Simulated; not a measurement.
Geometry relaxation, with input and output: BH$_{2}$O$_{2}$ (charge +1)

The run: geometry relaxation of BH$_{2}$O$_{2}$, charge +1, SMILES OB=[OH+]. Method and program: RKS PBE/def2-SVP.

It belongs to a series of runs on one base structure; here: start relaxed. Figures and captions count atoms from 1; the log counts them from 0 in places.

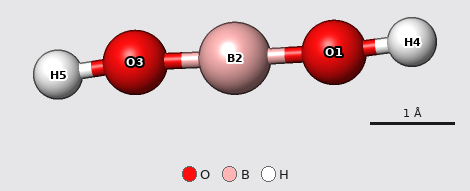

**Figure 1.** The starting structure (ball-and-stick view, seen at a tilt; atoms are numbered from 1 in the order of the input). Bond lengths as drawn: B–O 1.22 Å and H–O 0.96 Å.

Key numbers

```json
{"quantity": "outcome", "value": "converged"}
{"quantity": "total energy", "value": "−4787.9022 eV"}
{"quantity": "mean-field energy", "value": "−4787.9022 eV"}
{"quantity": "largest force (length of the vector) at the end", "value": "0.003 eV/Å"}
{"quantity": "hardware", "value": "1 thread of Arm Neoverse V1, 24 GiB of memory available, shared host"}
{"quantity": "wall time", "value": "10 s"}
{"quantity": "peak memory", "value": "0.1 GiB"}
```

The input
```yaml
crystal:
  periodic: [false, false, false]
  atoms:
    - { symbol: O, position_ang: [-0.74428, -0.2593, -0.9354] }
    - { symbol: B, position_ang: [0.00216, 0.00313, -0.00221] }
    - { symbol: O, position_ang: [0.73435, 0.25909, 0.94422] }
    - { symbol: H, position_ang: [-1.35287, -0.52748, -1.62227] }
    - { symbol: H, position_ang: [1.36065, 0.52456, 1.61566] }
total_charge: 1
basis:
  gaussian: { orbitals: def2-SVP }
hamiltonian:
  xc: pbe
relax:
  f_tol: 0.02
  max_steps: 40
```

Launch command:
```bash
dft run input.yaml --threads 1 --pin off --max-ram 2048MiB --backend cpu --events-out ev --progress --plain --runs-dir out
```

Output
```
The last accepted step is kept in [file] (removed where the run ends without a failure and the disk answers)
Engine: dft, aarch64-unknown-linux-gnu
Functional definition: PBE
  parameter kappa = 0.804
  parameter beta = 0.06672455060314922
  exchange = pbe_x(kappa = kappa, mu = beta*pi^2/3)
  correlation = pbe_c(beta = beta)
556 factors; their error is unknown
mean field evaluation 1: about -4767.9943 eV, gradient 1.1e2 eV
mean field evaluation 2: about -4730.8443 eV, gradient 1.7e2 eV
mean field evaluation 4: about -4787.7274 eV, gradient 4.9e0 eV
mean field evaluation 8: about -4787.7653 eV, gradient 8.4e-2 eV
mean field -4787.76533867 eV, -175.9471309323 hartree, gradient 7.2e-5 eV, S^2 0.000000; 0 other end points of the search recorded, 0 dependent functions left out
the calculation of the forces begins
reference -4787.76536449 eV, -175.9471318809 hartree; 11, 11 occupied and 41, 41 virtual orbitals, 556 factors
relax step   1: F+E_penalty+E_count = -4787.76533867 eV  Δ(F+E_penalty+E_count) = +0.000e0 eV  max|allowed force component| = 1.092e0 eV/Å  Δτ_max = 0.0000 Å  (21 SCF iters, accepted)
these checks for a lower state are left out or cut short: starts, cluster_reference, orbital_swaps, neighbouring_geometries, increment
556 factors; their error is unknown
mean field evaluation 16: about -4787.8259 eV, gradient 4.3e-2 eV
mean field -4787.82586035 eV, -175.9493550628 hartree, gradient 4.8e-5 eV, S^2 0.000000; 0 other end points of the search recorded, 0 dependent functions left out
the calculation of the forces begins
reference -4787.82588639 eV, -175.9493560200 hartree; 11, 11 occupied and 41, 41 virtual orbitals, 556 factors
relax step   2: F+E_penalty+E_count = -4787.82586035 eV  Δ(F+E_penalty+E_count) = -6.052e-2 eV  max|allowed force component| = 1.450e-1 eV/Å  Δτ_max = 0.0318 Å  (21 SCF iters, accepted)
these checks for a lower state are left out or cut short: starts, cluster_reference, orbital_swaps, neighbouring_geometries, increment
556 factors; their error is unknown
mean field -4787.82803127 eV, -175.9494348426 hartree, gradient 4.5e-5 eV, S^2 0.000000; 0 other end points of the search recorded, 0 dependent functions left out
the calculation of the forces begins
reference -4787.82805736 eV, -175.9494358016 hartree; 11, 11 occupied and 41, 41 virtual orbitals, 556 factors
relax step   3: F+E_penalty+E_count = -4787.82803127 eV  Δ(F+E_penalty+E_count) = -2.171e-3 eV  max|allowed force component| = 3.078e-2 eV/Å  Δτ_max = 0.0077 Å  (23 SCF iters, accepted)
these checks for a lower state are left out or cut short: starts, cluster_reference, orbital_swaps, neighbouring_geometries, increment
556 factors; their error is unknown
mean field -4787.82885067 eV, -175.9494649553 hartree, gradient 4.1e-5 eV, S^2 0.000000; 0 other end points of the search recorded, 0 dependent functions left out
the calculation of the forces begins
reference -4787.82887674 eV, -175.9494659132 hartree; 11, 11 occupied and 41, 41 virtual orbitals, 556 factors
relax step   4: F+E_penalty+E_count = -4787.82885067 eV  Δ(F+E_penalty+E_count) = -8.194e-4 eV  max|allowed force component| = 2.657e-1 eV/Å  Δτ_max = 0.0232 Å  (23 SCF iters, accepted)
these checks for a lower state are left out or cut short: starts, cluster_reference, orbital_swaps, neighbouring_geometries, increment
556 factors; their error is unknown
mean field evaluation 32: about -4787.8467 eV, gradient 2.7e-4 eV
mean field -4787.84674713 eV, -175.9501226379 hartree, gradient 1.4e-5 eV, S^2 0.000000; 0 other end points of the search recorded, 0 dependent functions left out
the calculation of the forces begins
reference -4787.84677301 eV, -175.9501235889 hartree; 11, 11 occupied and 41, 41 virtual orbitals, 556 factors
relax step   5: F+E_penalty+E_count = -4787.84674713 eV  Δ(F+E_penalty+E_count) = -1.790e-2 eV  max|allowed force component| = 3.335e-1 eV/Å  Δτ_max = 0.0827 Å  (25 SCF iters, accepted)
these checks for a lower state are left out or cut short: starts, cluster_reference, orbital_swaps, neighbouring_geometries, increment
556 factors; their error is unknown
mean field -4787.84905472 eV, -175.9502074404 hartree, gradient 3.5e-5 eV, S^2 0.000000; 0 other end points of the search recorded, 0 dependent functions left out
the calculation of the forces begins
reference -4787.84908051 eV, -175.9502083880 hartree; 11, 11 occupied and 41, 41 virtual orbitals, 556 factors
relax step   6: F+E_penalty+E_count = -4787.84905472 eV  Δ(F+E_penalty+E_count) = -2.308e-3 eV  max|allowed force component| = 4.640e-1 eV/Å  Δτ_max = 0.0145 Å  (23 SCF iters, accepted)
these checks for a lower state are left out or cut short: starts, cluster_reference, orbital_swaps, neighbouring_geometries, increment
556 factors; their error is unknown
mean field -4787.80427059 eV, -175.9485616539 hartree, gradient 4.5e-5 eV, S^2 0.000000; 0 other end points of the search recorded, 0 dependent functions left out
the calculation of the forces begins
reference -4787.80429601 eV, -175.9485625879 hartree; 11, 11 occupied and 41, 41 virtual orbitals, 556 factors
relax step   7: F+E_penalty+E_count = -4787.80427059 eV  Δ(F+E_penalty+E_count) = +4.478e-2 eV  max|allowed force component| = 2.008e0 eV/Å  Δτ_max = 0.1952 Å  (26 SCF iters, rejected (line search))
these checks for a lower state are left out or cut short: starts, cluster_reference, orbital_swaps, neighbouring_geometries, increment
556 factors; their error is unknown
mean field -4787.88509661 eV, -175.9515319553 hartree, gradient 4.1e-5 eV, S^2 0.000000; 0 other end points of the search recorded, 0 dependent functions left out
the calculation of the forces begins
reference -4787.88512188 eV, -175.9515328840 hartree; 11, 11 occupied and 41, 41 virtual orbitals, 556 factors
relax step   8: F+E_penalty+E_count = -4787.88509661 eV  Δ(F+E_penalty+E_count) = -3.604e-2 eV  max|allowed force component| = 2.842e-1 eV/Å  Δτ_max = 0.0975 Å  (26 SCF iters, accepted)
these checks for a lower state are left out or cut short: starts, cluster_reference, orbital_swaps, neighbouring_geometries, increment
556 factors; their error is unknown
mean field -4787.89893718 eV, -175.9520405870 hartree, gradient 9.6e-6 eV, S^2 0.000000; 0 other end points of the search recorded, 0 dependent functions left out
the calculation of the forces begins
reference -4787.89896208 eV, -175.9520415021 hartree; 11, 11 occupied and 41, 41 virtual orbitals, 556 factors
relax step   9: F+E_penalty+E_count = -4787.89893718 eV  Δ(F+E_penalty+E_count) = -1.384e-2 eV  max|allowed force component| = 2.076e-1 eV/Å  Δτ_max = 0.0999 Å  (25 SCF iters, accepted)
these checks for a lower state are left out or cut short: starts, cluster_reference, orbital_swaps, neighbouring_geometries, increment
556 factors; their error is unknown
mean field evaluation 64: about -4787.8909 eV, gradient 2.5e-4 eV
mean field -4787.89087422 eV, -175.9517442786 hartree, gradient 1.0e-5 eV, S^2 0.000000; 0 other end points of the search recorded, 0 dependent functions left out
the calculation of the forces begins
reference -4787.89089911 eV, -175.9517451931 hartree; 11, 11 occupied and 41, 41 virtual orbitals, 556 factors
relax step  10: F+E_penalty+E_count = -4787.89087422 eV  Δ(F+E_penalty+E_count) = +8.063e-3 eV  max|allowed force component| = 4.622e-1 eV/Å  Δτ_max = 0.0760 Å  (25 SCF iters, rejected (line search))
these checks for a lower state are left out or cut short: starts, cluster_reference, orbital_swaps, neighbouring_geometries, increment
556 factors; their error is unknown
mean field -4787.90213189 eV, -175.9521579904 hartree, gradient 3.9e-5 eV, S^2 0.000000; 0 other end points of the search recorded, 0 dependent functions left out
the calculation of the forces begins
reference -4787.90215666 eV, -175.9521589005 hartree; 11, 11 occupied and 41, 41 virtual orbitals, 556 factors
relax step  11: F+E_penalty+E_count = -4787.90213189 eV  Δ(F+E_penalty+E_count) = -3.195e-3 eV  max|allowed force component| = 2.691e-2 eV/Å  Δτ_max = 0.0313 Å  (22 SCF iters, accepted)
these checks for a lower state are left out or cut short: starts, cluster_reference, orbital_swaps, neighbouring_geometries, increment
556 factors; their error is unknown
mean field -4787.90221180 eV, -175.9521609270 hartree, gradient 4.8e-5 eV, S^2 0.000000; 0 other end points of the search recorded, 0 dependent functions left out
the calculation of the forces begins
reference -4787.90223654 eV, -175.9521618361 hartree; 11, 11 occupied and 41, 41 virtual orbitals, 556 factors
relax step  12: F+E_penalty+E_count = -4787.90221180 eV  Δ(F+E_penalty+E_count) = -7.991e-5 eV  max|allowed force component| = 2.239e-3 eV/Å  Δτ_max = 0.0067 Å  (23 SCF iters, accepted)
```

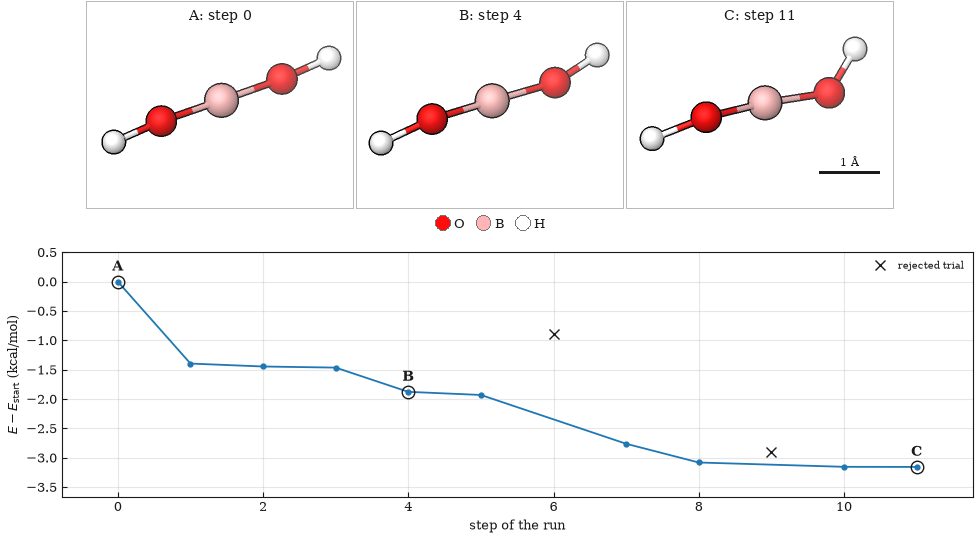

**Figure 2.** Frames of the relaxation (ball-and-stick view, seen at a tilt) above the curves, on which the letters mark them (the first geometry is step 0 here and step 1 in the log).

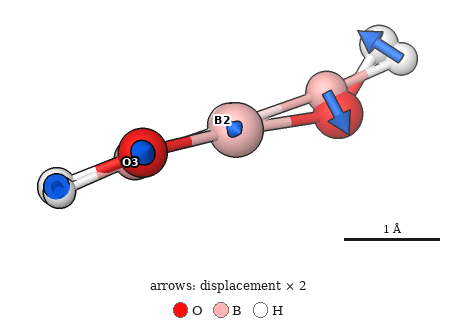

**Figure 3.** Start (faint) and end (solid) with the displacements as blue arrows, magnified 2 times (ball-and-stick view, seen at a tilt). The two geometries are laid on each other by the best rigid fit. The atom that moves furthest after the best rigid fit is H4 (0.28 Å). Largest moves by element: H 0.28 Å, O 0.26 Å, B 0.10 Å. Distances before and after: B2–O3 1.224 → 1.264 Å, O1–H4 0.956 → 0.979 Å. Among the angles that change: B2–O1–H4 175.2° → 136.6°, B2–O3–H5 173.5° → 136.6°, O1–B2–O3 179.0° → 172.5°. The energy falls by 3.16 kcal/mol in 11 geometry steps. Largest force component: 1.1 eV/Å at the start, 0.0022 eV/Å at the end. The line search rejected the trial steps at points 6, 9 (counted from 0) and went back. (Atoms are counted from 1 in the order of the input.)

```
556 factors; their error is unknown
mean field -4787.90221180 eV, -175.9521609270 hartree, gradient 4.8e-5 eV, S^2 0.000000; 1 other end points of the search recorded, 0 dependent functions left out
the calculation of the forces begins
reference -4787.90223654 eV, -175.9521618361 hartree; 11, 11 occupied and 41, 41 virtual orbitals, 556 factors
Total energy: -4787.90223654 eV, -175.9521618361 hartree
Atom 0 at    -0.844061    -0.012664    -0.955363 Å, force    -0.000318     0.000894     0.000513 eV/Å
Atom 1 at    -0.075891     0.052075     0.046552 Å, force    -0.002083     0.000147    -0.002239 eV/Å
Atom 2 at     0.571368     0.200211     1.122307 Å, force     0.000221     0.000016     0.001631 eV/Å
Atom 3 at    -1.131744    -0.702019    -1.588489 Å, force     0.000810    -0.000890    -0.000094 eV/Å
Atom 4 at     1.480338     0.462397     1.374993 Å, force     0.001370    -0.000167     0.000188 eV/Å
Dipole moment:     0.287196    -0.197657    -0.175947 e Å
```

Trajectory as extended XYZ (Å, eV, eV/Å), 12 frames, from step=1 to step=12
```
5
Properties=species:S:1:pos:R:3:forces:R:3 step=1 energy=-4787.76534
O    -0.7443   -0.2593   -0.9354   -0.7933  -0.2257  -1.0822
B     0.0022    0.0031   -0.0022   -0.0053  -0.0099  -0.0020
O     0.7343    0.2591    0.9442    0.7636   0.2277   1.0917
H    -1.3529   -0.5275   -1.6223   -0.4786  -0.2135  -0.5426
H     1.3606    0.5246    1.6157    0.5135   0.2215   0.5350
5
Properties=species:S:1:pos:R:3:forces:R:3 step=2 energy=-4787.82586
O    -0.7571   -0.2638   -0.9513   -0.0507   0.0158  -0.1217
B     0.0014    0.0027   -0.0016   -0.0141  -0.0144   0.0113
O     0.7467    0.2634    0.9605    0.0474  -0.0065   0.1225
H    -1.3721   -0.5348   -1.6464   -0.1276  -0.0657  -0.1361
H     1.3811    0.5326    1.6387    0.1450   0.0709   0.1240
5
Properties=species:S:1:pos:R:3:forces:R:3 step=3 energy=-4787.82803
O    -0.7593   -0.2643   -0.9543    0.0105   0.0287  -0.0300
B     0.0006    0.0021   -0.0007   -0.0104  -0.0121   0.0106
O     0.7484    0.2637    0.9642   -0.0107  -0.0203   0.0308
H    -1.3763   -0.5366   -1.6526   -0.0061  -0.0139   0.0047
H     1.3867    0.5350    1.6434    0.0167   0.0176  -0.0161
5
Properties=species:S:1:pos:R:3:forces:R:3 step=4 energy=-4787.82885
O    -0.7641   -0.2478   -0.9534    0.1116   0.0990   0.0953
B    -0.0027    0.0053    0.0026   -0.0124  -0.0246  -0.0031
O     0.7322    0.2582    0.9800   -0.2520  -0.1158  -0.1729
H    -1.3621   -0.5478   -1.6521   -0.1129  -0.0772  -0.1273
H     1.3967    0.5321    1.6229    0.2657   0.1186   0.2079
5
Properties=species:S:1:pos:R:3:forces:R:3 step=5 energy=-4787.84675
O    -0.7816   -0.1906   -0.9515    0.0900   0.1647   0.1127
B    -0.0168    0.0155    0.0158   -0.0082  -0.0582  -0.0389
O     0.6751    0.2387    1.0366   -0.3335  -0.1244  -0.0966
H    -1.3154   -0.5880   -1.6563   -0.0552  -0.1026  -0.0934
H     1.4386    0.5245    1.5554    0.3068   0.1205   0.1162
5
Properties=species:S:1:pos:R:3:forces:R:3 step=6 energy=-4787.84905
O    -0.7818   -0.1771   -0.9533    0.1308   0.2279   0.1779
B    -0.0198    0.0157    0.0185    0.0155  -0.0505  -0.0278
O     0.6679    0.2314    1.0441   -0.4640  -0.1788  -0.1508
H    -1.3056   -0.5945   -1.6502   -0.1367  -0.1763  -0.2022
H     1.4393    0.5245    1.5409    0.4544   0.1777   0.2030
5
Properties=species:S:1:pos:R:3:forces:R:3 step=7 energy=-4787.80427 accepted=F
O    -0.8160   -0.0094   -0.9546   -0.6036  -1.0285  -1.1471
B    -0.0578    0.0326    0.0527   -0.1182  -0.0163   0.1453
O     0.5452    0.1605    1.1643    2.0078   0.7255   0.2865
H    -1.1701   -0.6935   -1.6180    0.6066   1.0401   1.0474
H     1.4988    0.5098    1.3556   -1.8926  -0.7208  -0.3322
5
Properties=species:S:1:pos:R:3:forces:R:3 step=8 energy=-4787.88510
O    -0.7877   -0.0815   -0.9717   -0.1317  -0.0373  -0.1375
B    -0.0447    0.0268    0.0371    0.0392  -0.0409  -0.0317
O     0.6051    0.1999    1.1054    0.1994   0.0869   0.1328
H    -1.2450   -0.6566   -1.6227    0.1773   0.1034   0.2186
H     1.4723    0.5114    1.4519   -0.2842  -0.1122  -0.1823
5
Properties=species:S:1:pos:R:3:forces:R:3 step=9 energy=-4787.89894
O    -0.8409   -0.0425   -0.9449   -0.0905  -0.0760  -0.1687
B    -0.0722    0.0466    0.0508    0.0176  -0.0144  -0.0053
O     0.5724    0.2271    1.1231    0.1938   0.0293   0.0792
H    -1.1504   -0.6884   -1.6171    0.0867   0.1056   0.1716
H     1.4911    0.4572    1.3881   -0.2076  -0.0445  -0.0768
5
Properties=species:S:1:pos:R:3:forces:R:3 step=10 energy=-4787.89087 accepted=F
O    -0.7989    0.0078   -0.9835   -0.2417  -0.4622  -0.3115
B    -0.0614    0.0366    0.0440   -0.0211   0.0404   0.0395
O     0.5678    0.1553    1.1377    0.4001   0.1898   0.0214
H    -1.1727   -0.7025   -1.5673    0.2455   0.4245   0.3194
H     1.4652    0.5027    1.3690   -0.3828  -0.1925  -0.0688
5
Properties=species:S:1:pos:R:3:forces:R:3 step=11 energy=-4787.90213
O    -0.8418   -0.0160   -0.9558   -0.0099  -0.0045  -0.0130
B    -0.0741    0.0507    0.0459    0.0038  -0.0016   0.0009
O     0.5729    0.2012    1.1214    0.0209   0.0059   0.0084
H    -1.1376   -0.7003   -1.5911    0.0121   0.0091   0.0169
H     1.4806    0.4644    1.3795   -0.0269  -0.0090  -0.0132
5
Properties=species:S:1:pos:R:3:forces:R:3 step=12 energy=-4787.90221
O    -0.8441   -0.0127   -0.9554   -0.0003   0.0009   0.0005
B    -0.0759    0.0521    0.0466   -0.0021   0.0001  -0.0022
O     0.5714    0.2002    1.1223    0.0002   0.0000   0.0016
H    -1.1317   -0.7020   -1.5885    0.0008  -0.0009  -0.0001
H     1.4803    0.4624    1.3750    0.0014  -0.0002   0.0002
```
